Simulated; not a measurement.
# ZnH6: from a guess to a relaxed structure

The task: take a trial cell of ZnH6 to zero force and stress.

Method: DFT PBE, scalar-relativistic, plane waves, PAW.

## (1) The starting structure

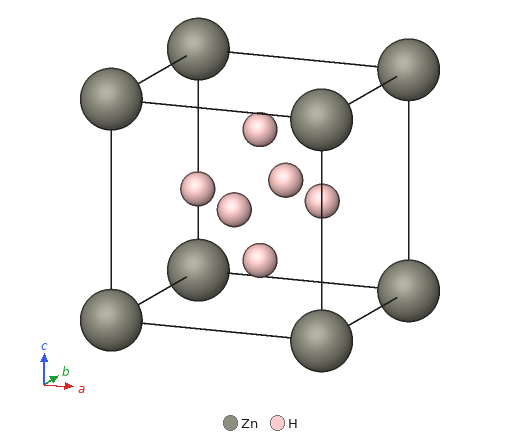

The starting structure, seen slightly off an axis (zinc grey, hydrogen pink). Atoms on the faces are drawn again on the opposite ones.

Coordinates:

```cif
data_structure
_symmetry_space_group_name_H-M 'Pm-3m'
_symmetry_Int_Tables_number 221
_cell_length_a 3.8833
_cell_length_b 3.8833
_cell_length_c 3.8833
_cell_angle_alpha 90.000
_cell_angle_beta 90.000
_cell_angle_gamma 90.000
_cell_volume 58.56
loop_
_atom_site_label
_atom_site_type_symbol
_atom_site_symmetry_multiplicity
_atom_site_Wyckoff_symbol
_atom_site_fract_x
_atom_site_fract_y
_atom_site_fract_z
_atom_site_occupancy
Zn1 Zn 1 a 0.00000 0.00000 0.00000 1
H1 H 6 f 0.20430 0.50000 0.50000 1
```

A structure generator made this guess: species swapped into a database cell of EuB6 (Pm-3m, No. 221), with Zn on the Eu sites and H on the B sites. Lengths come from tabulated atomic sizes and are only a guess.

## (2) A first look at the guess

input.yaml reads:

```yaml
crystal:
  lattice:
    - [3.88329016, 0.0, 0.0]
    - [0.0, 3.88329016, 0.0]
    - [0.0, 0.0, 3.88329016]
  atoms:
    - { symbol: Zn, position: [0.0, 0.0, 0.0] }
    - { symbol: H, position: [0.2043, 0.5, 0.5] }
    - { symbol: H, position: [0.5, 0.2043, 0.5] }
    - { symbol: H, position: [0.7957, 0.5, 0.5] }
    - { symbol: H, position: [0.5, 0.7957, 0.5] }
    - { symbol: H, position: [0.5, 0.5, 0.2043] }
    - { symbol: H, position: [0.5, 0.5, 0.7957] }
basis:
  ecutwfc: 420
kpoints:
  mp_grid: { grid: [4, 4, 4] }
hamiltonian:
  xc: pbe
scf:
  occupations: { method: gaussian, width: 0.1 }
  lower_state_search: "off"
output:
  forces: true
  stress: true
  eigenvalues: true
```

Command:

```
$ dft run input.yaml --threads 1 --pin off --max-ram 2048MiB --backend cpu --events-out ev --progress --plain --runs-dir out
```

Standard output, shortened:

```text
[...]
SCF converged after 8 iterations
Free energy (F): -3406.310772 eV
[...]
E sigma→0 (E₀):  -3406.301682 eV
Entropy (-TS):   -0.018179 eV (-2.597 meV/atom)
Fermi energy:    1.790061 eV
[...]
--- Forces (eV/Å), atoms counted from 1 ---
  atom   1  Zn    -0.00000000     0.00000000    -0.00000000
  atom   2  H     -1.21158317     0.00000000    -0.00000000
  atom   3  H     -0.00000000    -1.21158317     0.00000000
  atom   4  H      1.21158317    -0.00000000    -0.00000000
  atom   5  H      0.00000000     1.21158317     0.00000000
  atom   6  H     -0.00000000     0.00000000    -1.21158317
  atom   7  H      0.00000000     0.00000000     1.21158317
[...]
--- Stress (GPa, compression-positive) ---
      -11.698233      -0.000000       0.000000
       -0.000000     -11.698233       0.000000
        0.000000       0.000000     -11.698233
  P = ⅓ Tr σ = -11.6982 GPa (-116.982 kbar)
--- Band table (eV; the first three rows and the last of 10) ---
  k-point 0: bands = ["-8.2884", "-4.3006", "-4.3006", "-4.1795", "-4.1795", "-4.1795", "1.0811", "1.6092", "1.6092", "2.0196", "2.0196", "2.0196", "9.4038", "9.4038", "9.4038", "14.1034"]
[...]
```

Wall time 0.48 s (1 thread of AMD EPYC 9R45 (Zen 5), shared host); peak memory 0.32 GiB.

From the probe: pressure -11.7 GPa, largest force 1.21 eV/Å, gap on this mesh none (metal). A guess like this is first relaxed loosely on the coarse mesh.

(Continued in part 2 of 4.)
